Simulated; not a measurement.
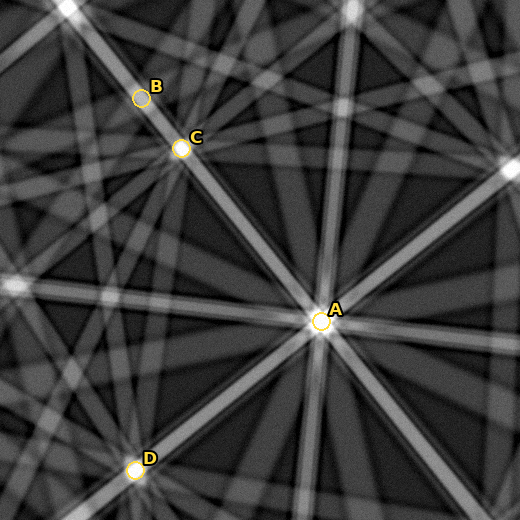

Simulated Kikuchi (electron backscatter) pattern at 20 kV: kinematic bands of width 2θ(Bragg) in gnomonic projection, seen from the camera side; the frame spans ±31° from its centre. Crystal: RaSe, space group P4/nmm (No. 129), a = 6.233 Å, c = 5.711 Å. Structure: the end point of a relaxation at fixed volume with DFT PBE, scalar-relativistic, plane waves, PAW; the starting structure was generated, so it need not be a known form of this composition.

```cif
data_structure
_symmetry_space_group_name_H-M 'P4/nmm:1'
_symmetry_Int_Tables_number 129
_cell_length_a 6.2326
_cell_length_b 6.2326
_cell_length_c 5.7111
_cell_angle_alpha 90.000
_cell_angle_beta 90.000
_cell_angle_gamma 90.000
_cell_volume 221.85
loop_
_atom_site_label
_atom_site_type_symbol
_atom_site_symmetry_multiplicity
_atom_site_Wyckoff_symbol
_atom_site_fract_x
_atom_site_fract_y
_atom_site_fract_z
_atom_site_occupancy
Ra1 Ra 2 c 0.50000 0.00000 0.18534 1
Se1 Se 2 a 0.00000 0.00000 0.00000 1
```

Pole A is [001] and pole B is [0-23].

Index the poles C and D.

C is [0-12], 28.6° from A and 7.4° from B. D is [102], 28.6° from A and 44.8° from B.

Which band joins A and B, and how wide is it?

It comes from the planes common to both zones. The strongest order is 2 0 0 with d = 3.116 Å, so the band is 2θ = 1.6° wide (λ = 0.0859 Å). Other orders of the same planes (4 0 0) lie on the same centre line with other widths.

The PBE fixed-volume relaxation behind this (4 atoms in its input) took 1.7 min (wall time) on 2 threads (processor not recorded). The program was a development build.
